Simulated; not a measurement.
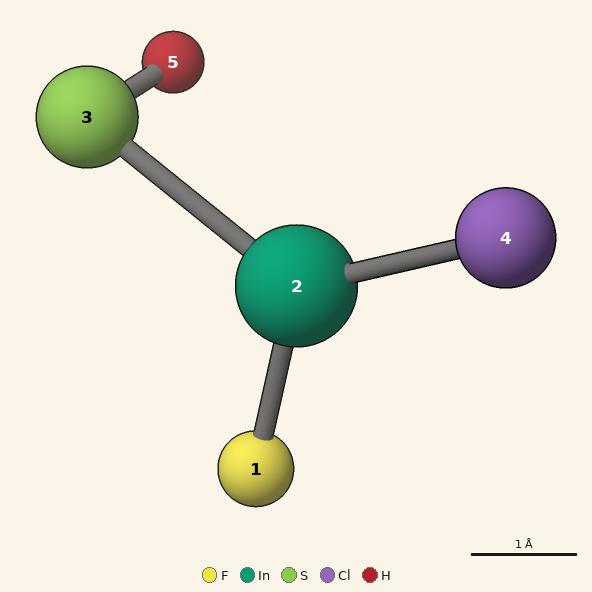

(Drawn from a calculation with the program.)

Numbered structure. Geometry: atoms displaced at random (about 0.1 Å) from a stationary point of GFN2-xTB.

Estimate the angles F1–In2–S3, F1–In2–Cl4, S3–In2–Cl4, In2–S3–H5.

| angle | degrees |
| --- | --- |
| F1–In2–S3 | 108.1 |
| F1–In2–Cl4 | 122.4 |
| S3–In2–Cl4 | 129.2 |
| In2–S3–H5 | 85.0 |

Timing: the CCSD(T)/def2-TZVPP run behind this (5 atoms in its input) needed 26 s (wall time) on 8 threads (processor not recorded). The program was a development build.
